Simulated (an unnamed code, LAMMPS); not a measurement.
# Aqueous H3O+ and Cl-, 1.7 mol of acid per kg of water at 280 K (208 atoms): cheaper and dearer calculations compared, part 4 of 4

Aim: see how far forces, energy, pressure and gap of aqueous H3O+ and Cl-, 1.7 mol of acid per kg of water at 280 K (208 atoms) move when the settings change, and what each change costs. A setting counts as converged where the r.m.s. difference of forces stays under 1 % of the r.m.s. force.

unnamed code; Kohn-Sham DFT, PBE+D3(BJ), PAW (set soft_2), plane waves.

The cell: 68 O, 138 H and 2 Cl. The network of contacts between molecules at the start is that of the classical potential that made the cell. The density was typed from a rule of thumb and may lie off the real one at this temperature. Only the Γ point is sampled in the main run, in a cell whose shortest periodic width is 13 Å.

So far, gap on the k-mesh (eV): step 13 (the reference in detail) 3.93.

**14. Distances and neighbours**

These statistics describe the geometry on which the runs were made.

Density 1.03 g/cm³, 10.08 Å³ an atom.

Pair distribution functions g(r), in bins of 0.2 Å:

```
r (Å)  total   H-H   H-O  H-Cl   O-O  O-Cl  Cl-Cl
 0.90   2.71  0.00  6.25  0.00  0.00  0.00   0.00
 1.10   2.60  0.00  6.00  0.00  0.00  0.00   0.00
 1.30   0.00  0.00  0.00  0.00  0.00  0.00   0.00
 1.50   0.03  0.04  0.04  0.00  0.00  0.00   0.00
 1.70   1.57  2.41  1.18  0.00  0.00  0.00   0.00
 1.90   0.59  0.21  1.15  0.00  0.00  0.00   0.00
 2.10   0.62  0.85  0.45  3.99  0.00  0.00   0.00
 2.30   0.70  1.30  0.17  4.02  0.00  0.00   0.00
 2.50   0.65  1.27  0.17  0.00  0.16  0.00   0.00
 2.70   0.82  0.87  0.35  0.41  2.60  0.00   0.00
 2.90   0.91  0.71  0.90  0.34  1.94  0.00   0.00
 3.10   1.11  0.82  1.40  0.00  1.01  5.03   0.00
 3.30   1.27  0.92  1.68  0.29  1.06  2.85   0.00
 3.50   1.07  1.00  1.18  1.22  0.94  0.00   0.00
 3.70   1.13  1.09  1.15  3.12  0.97  0.88   0.00
 3.90   1.08  1.10  1.10  0.99  0.99  0.00   0.00
 4.10   1.06  1.22  0.90  0.88  1.07  1.08   0.00
 4.30   0.97  0.95  1.03  0.66  0.91  0.65   0.00
 4.50   0.94  1.02  0.87  0.89  0.96  0.62   0.00
 4.70   0.98  1.06  0.89  1.35  0.92  1.39   0.00
 4.90   0.96  0.98  0.94  0.88  0.94  1.79   0.00
 5.10   1.03  1.04  0.99  0.46  1.15  1.65   0.00
 5.30   0.95  0.82  1.05  0.97  1.07  1.53   0.00
 5.50   0.92  0.94  0.92  1.59  0.76  0.60   0.00
 5.70   1.01  0.98  1.08  1.31  0.92  0.75   0.00
 5.90   1.02  1.05  1.02  0.88  0.97  0.35   0.00
 6.10   1.03  1.02  1.05  0.74  1.04  1.31   0.00
 6.30   1.01  1.06  0.98  0.69  1.00  0.61   0.00
```

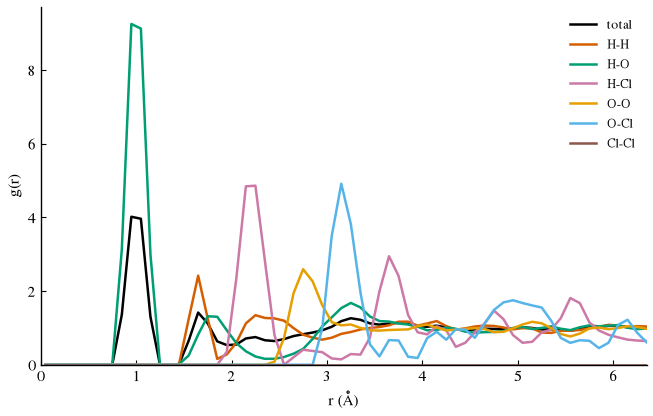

Pair distribution functions, lightly smoothed.

Bonds by pair of elements; cutoffs follow the first minimum of g(r), held within bounds set by covalent radii, and pairs that aren't listed don't count as bonded:

```
pair A-B  cutoff (Å)  bonds  mean length (Å)  spread (Å)  shortest (Å)  B about A  A about B
     H-O        1.21    138                1       0.005         0.967          1       2.03
```

How many atoms have how many bonded neighbours:

```
element  mean  0    1   2  3
     Cl     0  2    0   0  0
      H     1  0  138   0  0
      O  2.03  0    0  66  2
```

Bond angles, per cent of each kind in bins of 5°:

```
angle (°)  H-O-H
  100–105    1.4
  105–110   95.8
  110–115    2.8
```

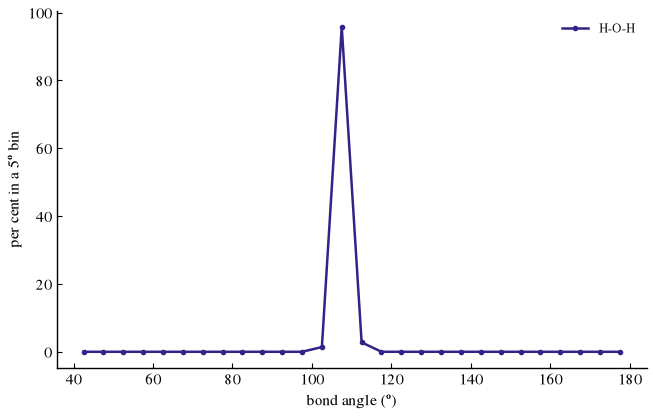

Distributions of the most common bond angles.

Bond angles (no mean is given where the spread exceeds 20°):

```
angle  count  mean (°)  spread (°)
H-O-H     72       109         1.1
```

Hydrogen bonds between water molecules (O–O under 3.5 Å, H–O···O angle under 30°):

```
hydrogen bonds to other water  molecules
                            0          0
                            1          2
                            2         11
                            3         26
                            4         23
                            5          4
```

First shells of the ions:

```
ion  count           shell  mean number
 Cl      2  H within 2.9 A            7
```

Counting bonds as in the table, all H atoms have 1 and 97 % of O atoms have 2 bonded neighbours. The H-O-H angle averages 109° with a spread of 1.1°. The 66 water molecules hold 3.24 hydrogen bonds each to other water on average, with a mean O–O distance of 2.86 Å. Ion shells in this frame: Cl 7.0 (H within 2.9 Å).

Local excerpt of 8 atoms (numbers count through the whole input) about H3, which bears the longest force; x, y, z are measured from there.

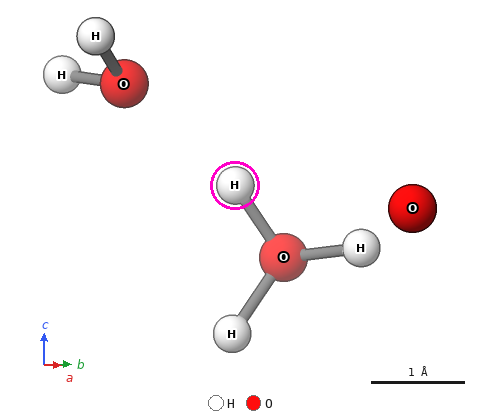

The atoms of the table, within 2.8 Å (arrows a, b, c point along x, y, z); some may hide others; the central atom is ringed.

```
atom      x      y      z  distance (Å)  bonds  Löwdin charge (e)     Fx     Fy  Fz (eV/Å)
  H3   0.00   0.00   0.00          0.00      1               0.43  -0.22  -1.75       1.52
  O1   0.06   0.57  -0.77          0.97      3              -0.49  -0.30   1.19      -1.33
  H4   0.94   1.05  -0.64          1.55      1               0.42   0.44  -0.49      -0.47
  H2   0.06  -0.04  -1.60          1.60      1               0.43   0.56   0.28       0.41
 O72  -0.15  -1.31   1.09          1.71      2              -0.71  -0.65   0.21      -0.01
 H73  -1.12  -1.54   1.15          2.23      1               0.38   1.15  -0.34       0.30
 H74   0.39  -1.97   1.62          2.58      1               0.40  -0.51   0.22      -0.52
 O36   2.65   0.73  -0.15          2.75      2              -0.69  -0.08   0.15       0.59
```

The column of bonds counts only the pairs H-O within 1.21 Å; other neighbours, such as metal atoms beside each other in a compound, aren't counted, and periodic images can show an atom twice.

**15. Results**

| Quantity | Value |
| --- | --- |
| free energy per atom | -206.5971 eV/atom |
| pressure | -2.616 GPa |
| r.m.s. force component | 0.5215 eV/Å |
| gap (highest filled to lowest empty level) | 3.933 eV |
| wall time of the 9 DFT runs | 38 min |

What this shows: Tightening the reference moves its forces by 1.1 % with a cutoff of 500 eV, 0.074 % with the k-mesh 2×2×2 and 0.0012 % with the preset high at the same cutoff, so it isn't converged in the basis. Of the other numerical variants, cutoff 350 eV (1.8 %), support functions high (2.4 %) and support functions medium (2.4 %) lie over 1 %. Among the changes of functional, dispersion, potentials or spin set against this reference, functional PBE0+D3(BJ) moves the forces most, by 354 meV/Å r.m.s. (68 %). At 208 atoms the fastest of the runs at a preset level, support functions medium, takes roughly 5.6 times the time of plane waves (whose run also made extra analyses, so the like-for-like ratio is larger), in 12 SCF cycles against 9. In energy the support functions at preset levels lie below plane waves at 420 eV. Their grid holds more waves than that cutoff, so part of the difference is likely the reference's own basis error. The gap changes by +2.65 eV with PBE0 (besides, the parameters of the dispersion term change with the functional).

Between filled and empty levels lie 3.93 eV (at Γ alone); a semilocal functional tends to put such gaps too low. In a disordered cell it changes from sample to sample and from frame to frame. Counting bonds as in the table, all H atoms have 1 and 97 % of O atoms have 2 bonded neighbours. The 66 water molecules hold 3.24 hydrogen bonds each to other water on average, with a mean O–O distance of 2.86 Å.

Caveats: The force components of 0.52 eV/Å r.m.s. come partly from thermal motion and partly from the difference between the classical potential and DFT, above all in bond lengths inside molecules. The pressure of -2.6 GPa is that of one thermal frame, in which the classical model's bond lengths enter as well as the volume, without the kinetic term and with the strain of bonds inside molecules.

Wall times in the study that this comes from, which may hold more runs than are used here (H69ClO34, 208 atoms), on shared hosts:

| program | run | level | k-mesh | cutoff | hardware | runs | wall time |
| --- | --- | --- | --- | --- | --- | --- | --- |
| unnamed code | SCF and DOS | PBE+D3(BJ) | 1×1×1 | 420 eV | 4 threads of Intel Xeon 6975P-C (Granite Rapids) | 2 | 31 to 33 s each |
| unnamed code | SCF and DOS | PBE+D3(BJ) | 2×2×2 | 420 eV | 4 threads of Intel Xeon 6975P-C (Granite Rapids) | 1 | 4.4 min |
| unnamed code | SCF and DOS | PBE+D3(BJ), medium-accuracy support functions | 1×1×1 | 464 eV | 4 threads of Intel Xeon 6975P-C (Granite Rapids) | 1 | 2.9 min |
| unnamed code | SCF and DOS | PBE+D3(BJ) | 1×1×1 | 500 eV | 4 threads of Intel Xeon 6975P-C (Granite Rapids) | 1 | 38 s |
| unnamed code | SCF and DOS | PBE0+D3(BJ) | 1×1×1 | 420 eV | 4 threads of Intel Xeon 6975P-C (Granite Rapids) | 1 | 8.9 min |
| unnamed code | SCF and DOS | PBE+D3(BJ), high-accuracy support functions | 1×1×1 | 631 eV | 4 threads of Intel Xeon 6975P-C (Granite Rapids) | 1 | 11 min |
| unnamed code | SCF and DOS | PBE+D3(BJ) | 1×1×1 | 350 eV | 4 threads of Intel Xeon 6975P-C (Granite Rapids) | 1 | 24 s |
| unnamed code | SCF and DOS | HSE06+D3(BJ) | 1×1×1 | 420 eV | 4 threads of Intel Xeon 6975P-C (Granite Rapids) | 1 | 8.9 min |

[Logs are printed without paths, hosts, clocks, repeated set-up lines and the standing remarks that a program may print on its own settings, such as how far it seeks lower states.]

[Hosts, paths, dates, database ids (printed as entryN), source tags and the programs' standing remarks are cut or masked in the printed files.]
